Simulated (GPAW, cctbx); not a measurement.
# KTaO₃: does the functional change the density? PBE, LDA, RPBE and r²SCAN

KTaO₃ in the cubic space group Pm3̄m, a = 4.030 Å. The same cell was run with PBE, LDA, RPBE and r²SCAN in GPAW, and the bars show how far three structure factors of the conventional cell lie from those by PBE. The cell and the atoms were relaxed with PBE first. Core electrons are frozen as in free atoms, for r²SCAN as in those by PBE.

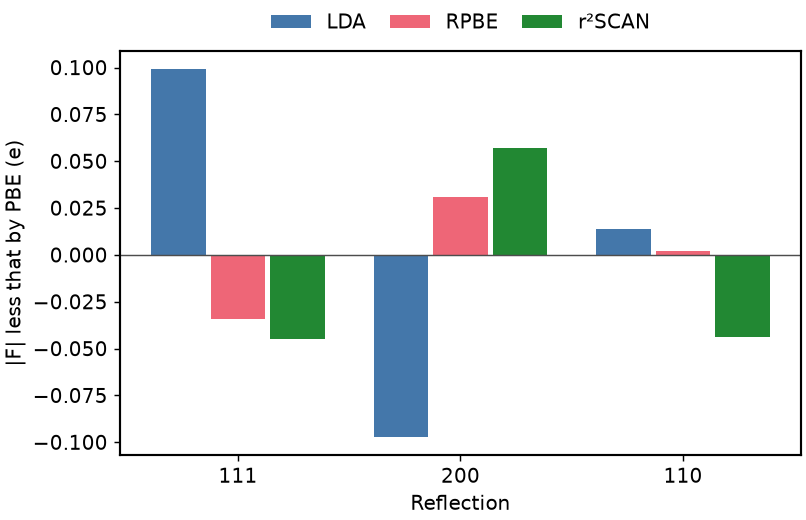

```
functional  F(111) (e)  F(200) (e)  F(110) (e)
       PBE      30.275      85.625      71.308
       LDA      30.374      85.528      71.322
      RPBE      30.241      85.656      71.310
    r²SCAN      30.230      85.682      71.264
```

The largest difference is 0.099 e, by LDA on 111. For comparison, bonding itself changes |F| of 111 by −0.957 e with PBE, so the choice of functional is a small correction to it.

Unless a measurement is named, the values are calculated.

What the underlying runs cost (KTaO3), on shared hosts:

| program | run | level | atoms | k-mesh | cutoff | hardware | runs | wall time |
| --- | --- | --- | --- | --- | --- | --- | --- | --- |
| GPAW | SCF and density | PBE | 5 | 5×5×5 | 550 eV | 4 MPI ranks of Arm Neoverse V2 | 1 | 7.9 s |
| GPAW | SCF and density | LDA | 5 | 5×5×5 | 550 eV | 4 MPI ranks of Arm Neoverse V2 | 1 | 6.9 s |
| cctbx | structure factors | – | – | – | – | 1 thread of Arm Neoverse V2 | 3 | 0.26 to 0.27 s each |
| GPAW | SCF and density | RPBE | 5 | 5×5×5 | 550 eV | 4 MPI ranks of Arm Neoverse V2 | 1 | 7.6 s |
| GPAW | SCF and density | r2SCAN | 5 | 5×5×5 | 550 eV | 4 MPI ranks of Arm Neoverse V2 | 1 | 32 s |

Each time is that of one step. Some steps read the files of earlier runs, which need not all be listed here.
